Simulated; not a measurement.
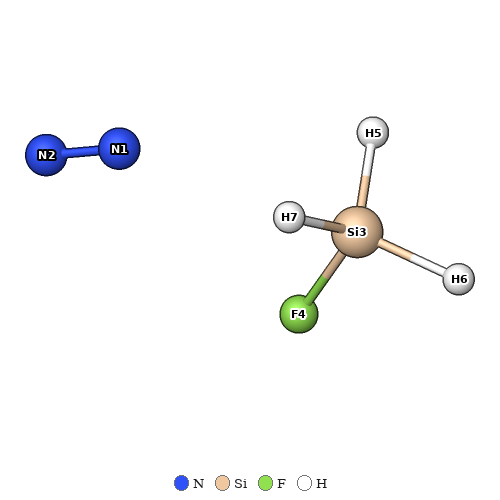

The system is the pair N₂···FH₃Si; the picture shows the reference structure. The turn is about an axis along (0.77, −0.63, 0.12) in the frame of the relaxed pair, normal to the line between the partners. First axis: distance Si3···N1. Second axis: turn of N1, N2 about its own atom N1. The grid has 15 × 15 points. Points are written as (first, second). Energies: kcal/mol, counted from the lowest grid point. Energies and slopes of some neighbouring points disagree (a jump in structure or state, or too coarse a mesh). The calculation used RKS PBE0-D4/def2-SVPD.

Its coordinates:

| atom | x (Å) | y (Å) | z (Å) |
| --- | --- | --- | --- |
| N | 0.4481 | 0.1283 | -2.2409 |
| N | 0.3222 | -0.2113 | -3.2768 |
| Si | -0.1243 | 0.0576 | 1.1296 |
| F | -0.9464 | -1.0918 | 0.2925 |
| H | 1.3290 | -0.1665 | 0.9090 |
| H | -0.4781 | -0.1043 | 2.5658 |
| H | -0.5507 | 1.3881 | 0.6207 |

Range: distance Si3···N1 from 2.872 to 5.472 Å; turn of N1, N2 about its own atom N1 from −180 to 156°.

**Predict the map.**

The lowest grid point is at (3.487 Å, −12°). Some other grid points that lie below all their computed neighbours, which need not make them true minima: (4.496 Å, −156°) (0.07 kcal/mol higher). The highest grid point, (2.872 Å, −132°), lies 115.1 kcal/mol above the lowest.

```tsv
second ↓, first →	2.872	2.937	3.043	3.173	3.322	3.487	3.666	3.858	4.060	4.273	4.496	4.727	4.968	5.216	5.472
156	22.8	18.8	13.5	8.9	5.3	2.9	1.5	0.7	0.4	0.4	0.5	0.7	0.9	1.1	1.2
132	8.8	7.0	4.9	3.1	1.8	1.0	0.7	0.6	0.6	0.7	0.9	1.0	1.2	1.3	1.4
108	5.0	4.0	2.8	1.8	1.2	0.8	0.7	0.7	0.8	1.0	1.1	1.2	1.3	1.4	1.5
84	3.7	3.0	2.1	1.4	1.0	0.8	0.7	0.8	0.9	1.1	1.2	1.3	1.4	1.5	1.6
60	2.8	2.2	1.5	1.0	0.6	0.5	0.6	0.7	0.9	1.0	1.2	1.3	1.4	1.5	1.6
36	2.0	1.5	0.9	0.5	0.3	0.2	0.3	0.5	0.7	1.0	1.1	1.3	1.4	1.5	1.6
12	1.7	1.2	0.6	0.2	0.0	0.0	0.1	0.4	0.6	0.8	1.0	1.2	1.3	1.4	1.5
−12	1.9	1.3	0.7	0.3	0.0	0.0	0.1	0.3	0.5	0.8	1.0	1.1	1.3	1.4	1.5
−36	3.0	2.2	1.3	0.7	0.3	0.2	0.2	0.3	0.5	0.7	0.9	1.1	1.2	1.3	1.4
−60	7.3	5.7	3.7	2.2	1.2	0.6	0.5	0.5	0.6	0.7	0.9	1.1	1.2	1.3	1.4
−84	30.1	23.9	16.4	10.2	5.9	3.2	1.8	1.1	0.8	0.8	0.9	1.0	1.2	1.3	1.4
−108	107.8	87.7	62.1	40.3	24.1	13.5	7.2	3.7	2.0	1.2	1.0	1.0	1.1	1.2	1.3
−132	115.1	98.9	75.8	53.0	34.1	20.2	11.0	5.6	2.7	1.3	0.8	0.7	0.8	1.0	1.2
−156	70.5	59.5	45.0	31.6	20.5	12.2	6.5	2.9	1.1	0.3	0.1	0.2	0.4	0.7	1.0
−180	53.7	45.0	33.4	22.8	14.3	8.1	4.1	1.8	0.6	0.2	0.1	0.3	0.6	0.8	1.0
```

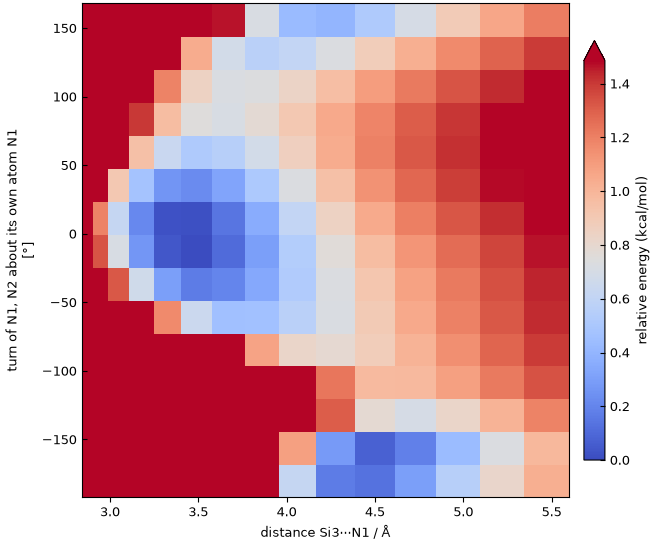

The picture shows one coloured cell a grid point, one colour for all values above the top of the scale.

Each point was launched as `dft run input.yaml --threads 1 --pin off --max-ram 2560MiB --backend cpu --events-out ev --progress --plain --runs-dir out`. Time for the 225 points that were run: 7.7 min on 1 thread of Intel(R) Xeon(R) 6975P-C (Granite Rapids), with other jobs on the host.
